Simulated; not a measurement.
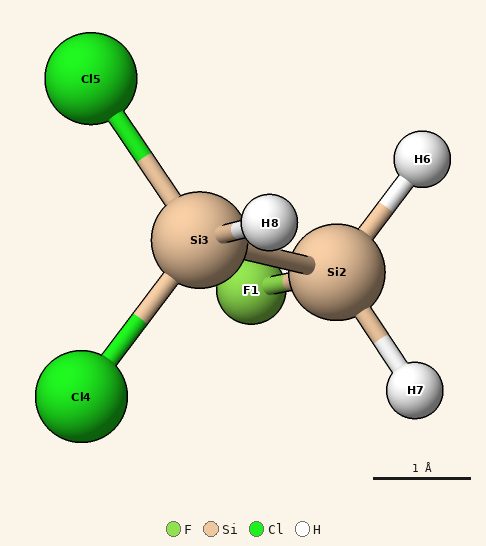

Fig. 1: The input geometry of run 1 (ball-and-stick view, seen at a tilt; atoms are numbered from 1 in the order of the input).

# What a change does: single-point calculation on Si₂H₃Cl₂F

System: Si₂H₃Cl₂F, SMILES F[SiH2][SiH](Cl)Cl.
Method of run 1: RKS wB97X-V/def2-TZVPP.

The geometry comes from this level: PBE0-D4/def2-TZVP. Text and figures count atoms from 1; the logs count them from 0 in places.

## Input, run 1
```yaml
crystal:
  periodic: [false, false, false]
  atoms:
    - {symbol: F, position_ang: [-1.998503, 1.054968, 0.039854]}
    - {symbol: Si, position_ang: [-0.453508, 1.059342, 0.456855]}
    - {symbol: Si, position_ang: [0.544274, -0.914822, -0.326887]}
    - {symbol: Cl, position_ang: [0.377933, -0.995137, -2.367420]}
    - {symbol: Cl, position_ang: [-0.403699, -2.529874, 0.504231]}
    - {symbol: H, position_ang: [-0.363083, 1.131477, 1.936915]}
    - {symbol: H, position_ang: [0.198066, 2.245257, -0.153870]}
    - {symbol: H, position_ang: [1.983419, -1.016712, 0.010321]}
basis:
  gaussian: {orbitals: def2-TZVPP}
hamiltonian: {xc: {name: wB97X-V}}
output: {orbitals: {seedname: orbitals}}
```

Command:
```bash
dft run in.yaml --threads 4 --pin off --events-out ev --progress --plain --max-ram 10444MiB
```

Hardware: 4 threads of Arm Neoverse V1, 23 GiB of memory available, shared host.

## Output (run 1)
```
Functional definition: wB97X-V
  parameter omega = 0.3/bohr
  parameter cx = 0.167
  parameter cx1 = 0.603
  parameter cx2 = 1.194
  parameter css0 = 0.556
  parameter css1 = -0.257
  parameter cos0 = 1.219
  parameter cos1 = -1.850
  parameter b = 6.0
  parameter c = 0.01
  exchange = spin_sum(e_x_unif_sr(omega)*poly(b97_u_x, 1 - cx, cx1, cx2)) + cx*exact_x_sr(omega) + exact_x_lr(omega)
  correlation = spin_sum(e_c_pw_same_spin*poly(b97_u_same, css0, css1))
      + integral(e_c_pw_opposite_spin*poly(b97_u_opposite, cos0, cos1)) + vv10(b, c)
1535 factors; their error is unknown
275 factors; integrals over basis functions are off by at most 2.6e-5 eV
mean field evaluation 1: about -43563.9916 eV, gradient 3.4e1 eV
mean field evaluation 2: about -43564.0218 eV, gradient 3.9e1 eV
mean field evaluation 4: about -43566.0512 eV, gradient 1.5e0 eV
mean field evaluation 8: about -43566.0643 eV, gradient 6.1e-2 eV
mean field evaluation 16: about -43566.1184 eV, gradient 6.1e-5 eV
mean field -43566.11838257 eV, -1601.0253203838 hartree, gradient 2.3e-5 eV, S^2 0.000000; 0 other end points of the search recorded, 0 dependent functions left out
reference -43566.11838051 eV, -1601.0253203081 hartree; 37, 37 occupied and 204, 204 virtual orbitals, 1535 factors
Total energy: -43566.11838051 eV, -1601.0253203081 hartree
```

For run 2 the input was changed thus:
```diff
-hamiltonian: {xc: {name: wB97X-V}}
+hamiltonian: {xc: pbe0, dispersion: d4}
```

What does this change do to the results?

The total energies belong to different models, so their difference says nothing on which is more stable or more accurate. The HOMO goes from −10.61 to −8.33 eV. The LUMO goes from 0.80 to −1.30 eV. On the same kind of shared host run 2 took about 0.42 times as long.

## Output (run 2)
```
Functional definition: PBE0
  parameter a = 0.25
  parameter kappa = 0.804
  parameter beta = 0.06672455060314922
  exchange = (1 - a)*pbe_x(kappa = kappa, mu = beta*pi^2/3) + a*exact_x
  correlation = pbe_c(beta = beta)
1565 factors; their error is unknown
mean field evaluation 1: about -43554.0799 eV, gradient 3.2e1 eV
mean field evaluation 2: about -43552.4440 eV, gradient 4.8e1 eV
mean field evaluation 4: about -43555.6109 eV, gradient 9.9e-1 eV
mean field evaluation 8: about -43555.7192 eV, gradient 1.9e-1 eV
mean field evaluation 16: about -43555.7192 eV, gradient 1.8e-5 eV
mean field -43555.71924299 eV, -1600.6431590530 hartree, gradient 1.8e-5 eV, S^2 0.000000; 0 other end points of the search recorded, 0 dependent functions left out
reference -43555.71927569 eV, -1600.6431602547 hartree; 37, 37 occupied and 204, 204 virtual orbitals, 1565 factors
Total energy: -43555.93724691 eV, -1600.6511705495 hartree
```

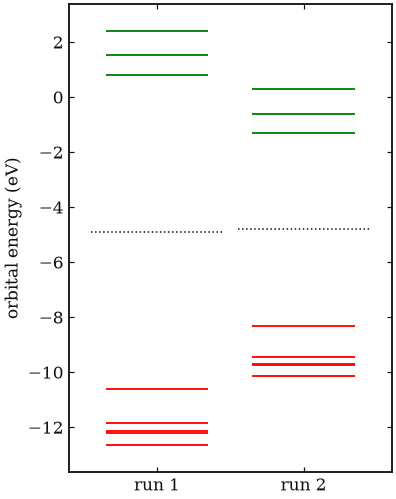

Fig. 2: The five highest filled and three lowest empty orbital energies of the two runs; the dotted lines part filled from empty levels. The HOMO–LUMO gap is 11.41 eV in run 1 and 7.03 eV in run 2.

## The two runs side by side

| quantity | run 1 | run 2 |
| --- | --- | --- |
| outcome | converged | converged |
| total energy (hartree) | −1601.025320 | −1600.651171 |
| HOMO (eV) | −10.61 | −8.33 |
| LUMO (eV) | 0.80 | −1.30 |
| basis functions | 241 | 241 |
| wall time (shared host) | 8.5 s | 3.6 s |
